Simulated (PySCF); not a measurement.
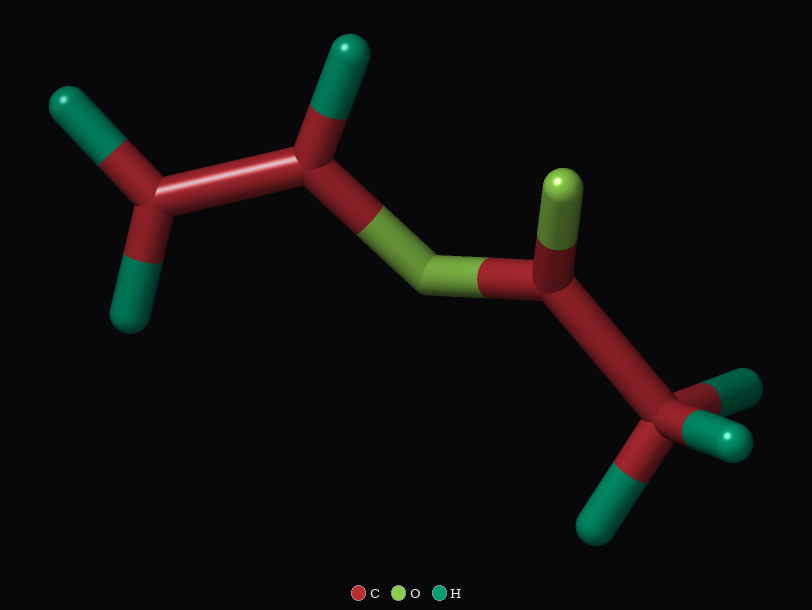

Geometry: a frame of a GFN2-xTB molecular-dynamics simulation, not a minimum. Level of theory: PBE0/def2-SVPD, gas phase (PySCF 2.14.0). Excitations: vertical, linear response.

Give the lowest vertical singlet excitation at this level.

5.68 eV.

Give the dipole moment at this level.

1.97 D.

Give the LUMO energy (Kohn–Sham orbital) at this level.

−0.57 eV.

Estimate the HOMO energy (Kohn–Sham orbital).

−7.53 eV.

The TDDFT PBE0/def2-SVPD run behind this (12 atoms in its input) took 15 s (wall time) on one thread of AMD EPYC 7R43, with a peak memory of 0.73 GiB. The host was shared with other jobs, which can slow a run.
